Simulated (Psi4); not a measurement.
# CHF2: geometry relaxation (part 1 of 3)

CHF2, multiplicity 2, SMILES F[CH]F, computed with PBEh-3c/def2-mSVP, UKS (Psi4 1.11).

The geometry comes from this level: PBE0-D4/def2-TZVP.

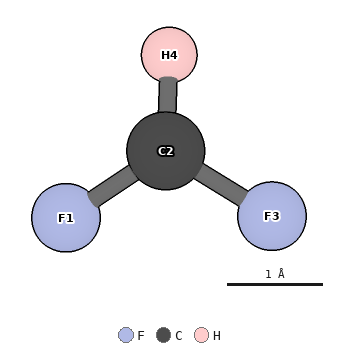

The input geometry (ball-and-stick view, seen on its broad side; atoms are numbered from 1 in the order of the input). Bond lengths as drawn: C–F 1.32 Å and C–H 1.09 Å.

### Key numbers

| quantity | value |
| --- | --- |
| outcome | converged |
| total energy | −237.848507 hartree |
| dispersion energy | −0.000579 hartree |
| basis functions | 47 |
| ⟨S²⟩ | 0.752 |
| dipole moment | 1.36 D |
| hardware | 1 thread of Intel Xeon (Sapphire Rapids), 64 GiB of memory available, shared host |
| wall time | 11 s |
| peak memory | 0.35 GiB |

### Input file (calc.in)
```
memory 1600 MB

molecule geom {
  0 2
  F     -1.208200     0.264600    -0.141700
  C      0.038600     0.063400     0.244400
  F      0.433100    -1.166800    -0.029600
  H      0.736500     0.838700    -0.073100
  symmetry c1
}

set {
  reference    uks
  geom_maxiter 60
}

e = optimize('pbeh-3c')
```

Run as:
```bash
psi4 -i calc.in -o calc.out -n 1
```

### Output
```
Psi4 1.11 release

gradient() will perform analytic gradient computation.

   => Loading Basis Set <=

    Name: DEF2-MSVP
    Role: ORBITAL
    Keyword: BASIS

   => PBEH3C: Empirical Dispersion <=

        s6 =       1.000000
        s8 =       0.000000
        a1 =       0.486000
        a2 =       4.500000

         ---------------------------------------------------------
                                   SCF
                              UKS Reference
                        1 Threads,   1525 MiB Core
         ---------------------------------------------------------

  ==> Geometry <==

    Molecular point group: c1
    Full point group: C1

    Geometry (in Angstrom), charge = 0, multiplicity = 2:

       Center              X                  Y                   Z               Mass
    ------------   -----------------  -----------------  -----------------  -----------------
         F           -0.943122127750     0.569166390647    -0.133949753383    18.998403162730
         C            0.303677872250     0.367966390647     0.252150246617    12.000000000000
         F            0.698177872250    -0.862233609353    -0.021849753383    18.998403162730
         H            1.001577872250     1.143266390647    -0.065349753383     1.007825032230

  Running in c1 symmetry.

  Rotational constants: A =      2.26478  B =      0.36994  C =      0.32283 [cm^-1]
  Rotational constants: A =  67896.54118  B =  11090.50301  C =   9678.14717 [MHz]
  Nuclear repulsion =   70.538268333855825

  Charge       = 0
  Multiplicity = 2
  Electrons    = 25
  Nalpha       = 13
  Nbeta        = 12

  ==> Algorithm <==

  SCF Algorithm Type is DF.
  DIIS enabled.
  MOM disabled.
  Fractional occupation disabled.
  Guess Type is SAD.
  Energy threshold   = 1.00e-08
  Density threshold  = 1.00e-08
  Integral threshold = 1.00e-12

  ==> Primary Basis <==

  Basis Set: DEF2-MSVP
    Blend: DEF2-MSVP
    Number of shells: 23
    Number of basis functions: 47
    Number of Cartesian functions: 50
    Spherical Harmonics?: true
    Max angular momentum: 2

  ==> DFT Potential <==

   => LibXC <=

    Version 7.1.2

   => Composite Functional: PBEH3C <=

    PBE Hybrid based 3C composite method with a small basis set, gCP and D3(BJ)

    Deriv               =              1
    GGA                 =           TRUE
    Meta                =          FALSE

    Exchange Hybrid     =           TRUE
    MP2 Hybrid          =          FALSE

   => Exchange Functionals <=

    0.5800     XC_GGA_X_PBE

   => Exact (HF) Exchange <=

    0.4200               HF

   => Correlation Functionals <=

    1.0000     XC_GGA_C_PBE

   => LibXC Density Thresholds  <==

    XC_GGA_C_PBE:  1.00E-12
    XC_GGA_X_PBE:  1.00E-15

   => Molecular Quadrature <=

    Radial Scheme          =       TREUTLER
    Pruning Scheme         =           NONE
    Nuclear Scheme         =       TREUTLER

    Blocking Scheme        =         OCTREE
    BS radius alpha        =              1
    Pruning alpha          =              1
    Radial Points          =             75
    Spherical Points       =            302
    Total Points           =          87264
    Total Blocks           =            714
    Max Points             =            256
    Max Functions          =             46
    Weights Tolerance      =       1.00E-15

   => Loading Basis Set <=

    Name: (DEF2-MSVP AUX)
    Role: JKFIT
    Keyword: DF_BASIS_SCF

  ==> Integral Setup <==

  DFHelper Memory: AOs need 0.005 GiB; user supplied 1.012 GiB.
  SCF_SUBTYPE=INCORE selected. In-core MEM_DF algorithm will be used.
  Using in-core AOs.

  ==> MemDFJK: Density-Fitted J/K Matrices <==

    J tasked:                   Yes
    K tasked:                   Yes
    wK tasked:                   No
    Memory [MiB]:              1036
    Algorithm:                 Core
    Schwarz Cutoff:           1E-12
    Mask sparsity (%):       0.7243
    Fitting Condition:        1E-10

   => Auxiliary Basis Set <=

  Basis Set: (DEF2-MSVP AUX)
    Blend: DEF2-UNIVERSAL-JKFIT
    Number of shells: 81
    Number of basis functions: 247
    Number of Cartesian functions: 295
    Spherical Harmonics?: true
    Max angular momentum: 4

  Cached 100.0% of DFT collocation blocks in 0.106 [GiB].

  Minimum eigenvalue in the overlap matrix is 2.4417652452E-02.
  Reciprocal condition number of the overlap matrix is 6.5086319723E-03.
    Using symmetric orthogonalization.

  ==> Pre-Iterations <==

  SCF Guess: Superposition of Atomic Densities via on-the-fly atomic UHF (no occupation information).

   -------------------------
    Irrep   Nso     Nmo
   -------------------------
     A         47      47
   -------------------------
    Total      47      47
   -------------------------

  ==> Iterations <==

                           Total Energy        Delta E     RMS |[F,P]|

   @DF-UKS iter SAD:  -237.47259769947868   -2.37473e+02   0.00000e+00
   @DF-UKS iter   1:  -237.82521544190817   -3.52618e-01   5.52778e-03 ADIIS/DIIS
   @DF-UKS iter   2:  -237.83037200552829   -5.15656e-03   5.28206e-03 ADIIS/DIIS
   @DF-UKS iter   3:  -237.84794603022314   -1.75740e-02   7.34872e-04 ADIIS/DIIS
   @DF-UKS iter   4:  -237.84843776701527   -4.91737e-04   1.49132e-04 ADIIS/DIIS
   @DF-UKS iter   5:  -237.84848527878754   -4.75118e-05   5.33516e-05 DIIS
   @DF-UKS iter   6:  -237.84849192808471   -6.64930e-06   1.36935e-05 DIIS
   @DF-UKS iter   7:  -237.84849253359155   -6.05507e-07   2.58636e-06 DIIS
   @DF-UKS iter   8:  -237.84849254985090   -1.62593e-08   6.75253e-07 DIIS
   @DF-UKS iter   9:  -237.84849255109168   -1.24078e-09   1.66560e-07 DIIS
   @DF-UKS iter  10:  -237.84849255116717   -7.54881e-11   9.96128e-08 DIIS
   @DF-UKS iter  11:  -237.84849255117595   -8.78231e-12   3.08899e-08 DIIS
   @DF-UKS iter  12:  -237.84849255117723   -1.27898e-12   4.21868e-09 DIIS
  Energy and wave function converged.

  ==> Post-Iterations <==

   Electrons on quadrature grid:
      Nalpha   =   13.0000002631 ; deviation = 2.631e-07
      Nbeta    =   11.9999998764 ; deviation = -1.236e-07
      Ntotal   =   25.0000001394 ; deviation = 1.394e-07

   @Spin Contamination Metric:   2.398488728E-03
   @S^2 Expected:                7.500000000E-01
   @S^2 Observed:                7.523984887E-01
   @S   Expected:                5.000000000E-01
   @S   Observed:                5.000000000E-01

    Orbital Energies [Eh]
    ---------------------

    Alpha Occupied:

       1A    -25.132674     2A    -25.132620     3A    -10.611830
       4A     -1.413646     5A     -1.352595     6A     -0.785971
       7A     -0.647890     8A     -0.641307     9A     -0.608809
      10A     -0.530227    11A     -0.497805    12A     -0.486694
      13A     -0.288286

    Alpha Virtual:

      14A      0.185046    15A      0.192223    16A      0.224412
      17A      0.455393    18A      0.486438    19A      0.521997
      20A      0.634034    21A      0.896190    22A      1.032482
      23A      1.105741    24A      1.125097    25A      1.173274
      26A      1.187236    27A      1.205681    28A      1.231872
      29A      1.235547    30A      1.265583    31A      1.271621
      32A      1.300489    33A      1.362212    34A      1.617765
      35A      1.675911    36A      1.804985    37A      1.834080
      38A      2.036911    39A      2.254565    40A      2.279604
      41A      2.322846    42A      2.514446    43A      2.906109
      44A      2.948238    45A     13.884306    46A     32.607144
      47A     32.770304

    Beta Occupied:

       1A    -25.128372     2A    -25.128320     3A    -10.593638
       4A     -1.401603     5A     -1.342476     6A     -0.757379
       7A     -0.635230     8A     -0.631783     9A     -0.563513
      10A     -0.502357    11A     -0.492430    12A     -0.475754

    Beta Virtual:

      13A     -0.016308    14A      0.201462    15A      0.213135
      16A      0.250289    17A      0.493894    18A      0.525537
      19A      0.537561    20A      0.655129    21A      0.909311
      22A      1.046216    23A      1.124644    24A      1.130721
      25A      1.179421    26A      1.190531    27A      1.214496
      28A      1.237021    29A      1.240278    30A      1.267990
      31A      1.286248    32A      1.308536    33A      1.368368
      34A      1.642197    35A      1.680373    36A      1.822610
      37A      1.836941    38A      2.089961    39A      2.270260
      40A      2.327673    41A      2.369831    42A      2.528616
      43A      2.913043    44A      2.955614    45A     13.908640
      46A     32.612559    47A     32.775752

    Final Occupation by Irrep:
              A
    DOCC [    12 ]
    SOCC [     1 ]
    NA   [    13 ]
    NB   [    12 ]

  @DF-UKS Final Energy:  -237.84849255117723

   => Energetics <=

    Nuclear Repulsion Energy =             70.5382683338558252
    One-Electron Energy =                -470.0951706909700079
    Two-Electron Energy =                 177.2042361189691917
    DFT Exchange-Correlation Energy =     -15.5076692395359323
    Empirical Dispersion Energy =           0.0118429265036808
    VV10 Nonlocal Energy =                  0.0000000000000000
    Total Energy =                       -237.8484925511772303

  UHF NO Occupations:
  HONO-2 :   11  A 1.9997783
  HONO-1 :   12  A 1.9993681
  HONO-0 :   13  A 1.0000000
  LUNO+0 :   14  A 0.0006319
  LUNO+1 :   15  A 0.0002217
  LUNO+2 :   16  A 0.0001839
  LUNO+3 :   17  A 0.0000953

Computation Completed

Properties will be evaluated at   0.000000,   0.000000,   0.000000 [a0]

Properties computed using the SCF density matrix

 Multipole Moments:

 ------------------------------------------------------------------------------------
     Multipole            Electronic (a.u.)      Nuclear  (a.u.)        Total (a.u.)
 ------------------------------------------------------------------------------------

 L = 1.  Multiply by 2.5417464519 to convert [e a0] to [Debye]
 Dipole X            :         -0.8201499            1.1700179            0.3498679
 Dipole Y            :         -0.9489479            1.3482436            0.3992956
 Dipole Z            :         -0.1100975            0.0857107           -0.0243868
 Magnitude           :                                                    0.5314502

 ------------------------------------------------------------------------------------

	total time  =          4 seconds =       0.07 minutes

         ------------------------------------------------------------
                                   SCF GRAD
         ------------------------------------------------------------

  ==> Geometry <==

    Molecular point group: c1
    Full point group: C1

    Geometry (in Angstrom), charge = 0, multiplicity = 2:

       Center              X                  Y                   Z               Mass
    ------------   -----------------  -----------------  -----------------  -----------------
         F           -0.943122127750     0.569166390647    -0.133949753383    18.998403162730
         C            0.303677872250     0.367966390647     0.252150246617    12.000000000000
         F            0.698177872250    -0.862233609353    -0.021849753383    18.998403162730
         H            1.001577872250     1.143266390647    -0.065349753383     1.007825032230

  Nuclear repulsion =   70.538268333855825

  ==> Basis Set <==

  Basis Set: DEF2-MSVP
    Blend: DEF2-MSVP
    Number of shells: 23
    Number of basis functions: 47
    Number of Cartesian functions: 50
    Spherical Harmonics?: true
    Max angular momentum: 2

  ==> DFJKGrad: Density-Fitted SCF Gradients <==

    Gradient:                    1
    J tasked:                  Yes
    K tasked:                  Yes
    wK tasked:                  No
    Integrals threads:           1
    Memory [MiB]:             1144
    Schwarz Cutoff:          1E-12
    Fitting Condition:       1E-10

   => Auxiliary Basis Set <=

  Basis Set: (DEF2-MSVP AUX)
    Blend: DEF2-UNIVERSAL-JKFIT
    Number of shells: 81
    Number of basis functions: 247
    Number of Cartesian functions: 295
    Spherical Harmonics?: true
    Max angular momentum: 4

   => Molecular Quadrature <=

    Radial Scheme          =       TREUTLER
    Pruning Scheme         =           NONE
    Nuclear Scheme         =       TREUTLER

    Blocking Scheme        =         OCTREE
    BS radius alpha        =              1
    Pruning alpha          =              1
    Radial Points          =             75
    Spherical Points       =            302
    Total Points           =          87264
    Total Blocks           =            714
    Max Points             =            256
    Max Functions          =             46
    Weights Tolerance      =       1.00E-15

  -Total Gradient:
     Atom            X                  Y                   Z
    ------   -----------------  -----------------  -----------------
       1        0.002310370984    -0.000826107424     0.000417434383
       2       -0.001835502009    -0.002079709017     0.000073463953
       3       -0.001149683339     0.002193248707     0.000177307095
       4        0.000660426590     0.000704695790    -0.000558176226

	total time  =          0 seconds =       0.00 minutes

    			-----------------------------------------

    			 OPTKING 3.0: for geometry optimizations

    			        with contributions from

    			-----------------------------------------

	                            ===> Fragment 1 <==

	 Z (Atomic Numbers)          Masses                          Geom
	       9.000000            18.998403         -1.78224252  1.07556860 -0.25312835
	       6.000000            12.000000          0.57386801  0.69535570  0.47649491
	       9.000000            18.998403          1.31936497 -1.62938538 -0.04129005
	       1.000000             1.007825          1.89270787  2.16046037 -0.12349314
```
